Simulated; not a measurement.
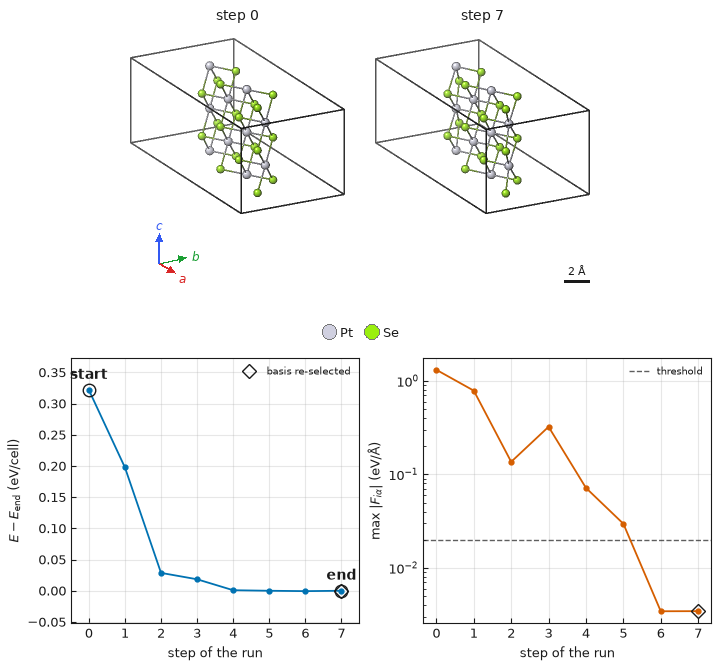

First and last geometry of a relaxation of a wire of composition PtSe2, with the history of the run. Style: ball-and-stick. Shown: the 2 repeat of the cell, with the vacuum cut short, from a free direction.

Case: zigzag ribbon, 4 formula units a period, edge spins parallel.

The calculation used DFT PBE, scalar-relativistic, plane waves, PAW. Settings: plane-wave cutoff 420 eV; k-point mesh 1 × 1 × 14; occupations gaussian; smearing width 0.05 eV; collinear spin; cell relaxed at fixed a, b, alpha, beta, gamma; force threshold 0.02 eV/Å; at most 45 steps.

Q: Read the history and describe the run.

A: It converged. After 6 accepted moves (7 points after the start) the energy has fallen by 0.322 eV per cell of the calculation. The largest force component goes from 1.3 to 0.0034 eV/Å. The SCF was repeated once at an unchanged geometry on a basis and grid sized afresh for the cell, which shifted the energy by 0.6 meV per cell of the calculation at most. The largest moves relative to the structure's centre, 0.28 Å, are those of Se atoms. Largest moves by element: Se 0.28 Å, Pt 0.15 Å. Along the periodic axis the drawn cell goes c 7.497 → 7.407 Å (−1.2 %). Near-neighbour distances that change, for instance: Pt–Se 2.529 → 2.442 Å, Pt–Se 2.529 → 2.481 Å, Pt–Se 2.529 → 2.553 Å, Pt–Se 2.529 → 2.505 Å. Among the angles between lasting bonds that change: Se–Pt–Se 180.0° → 169.7°, Se–Pt–Se 95.7° → 105.4°, Se–Pt–Se 95.7° → 98.6°. The program noted that the starting moments weren't kept. Cost: 5.4 min on 4 threads of Intel(R) Xeon(R) 6975P-C (Granite Rapids), on a shared host, peak memory 3.3 GiB.

```
step  E − E(0), meV/atom  largest force component, eV/Å                      note
   0                0.00                         1.3156                          
   1              -10.36                         0.7876                          
   2              -24.44                         0.1364                          
   3              -25.29                         0.3234                          
   4              -26.75                         0.0717                          
   5              -26.82                         0.0297                          
   6              -26.87                         0.0034                          
   7              -26.82                         0.0034  same geometry, new basis
```
